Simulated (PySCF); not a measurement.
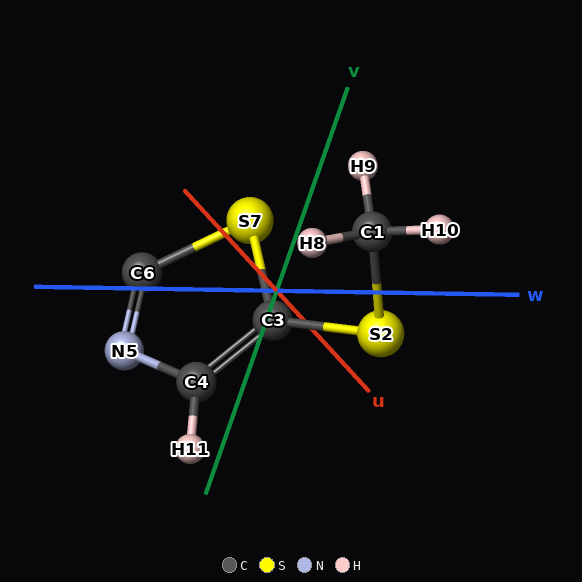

The lines u, v and w are the principal axes of the g tensor. Charge 0, doublet. The geometry was computed by an optimisation with GFN2-xTB. No frequency run is at hand to confirm it as a minimum. Level of theory: UKS B3LYP, pcH-1 on C H N S, non-relativistic, mean-field spin-orbit, GIAO (PySCF 2.14.0).

### Along which axis does g lie farthest from the free-electron value?

Along v (nearly parallel to the N5–C6 bond): the shift is −6477 ppm.

Give the principal values and shifts.

```
axis        g  shift (ppm)
   u  2.00547         3152
   v  1.99584        −6477
   w  2.00222          −97
```

The PySCF run behind this (11 atoms in its input) needed 66 s of wall time on one thread of Arm Neoverse V2, with a peak memory of 0.89 GiB. The host was shared, so the time is rough.
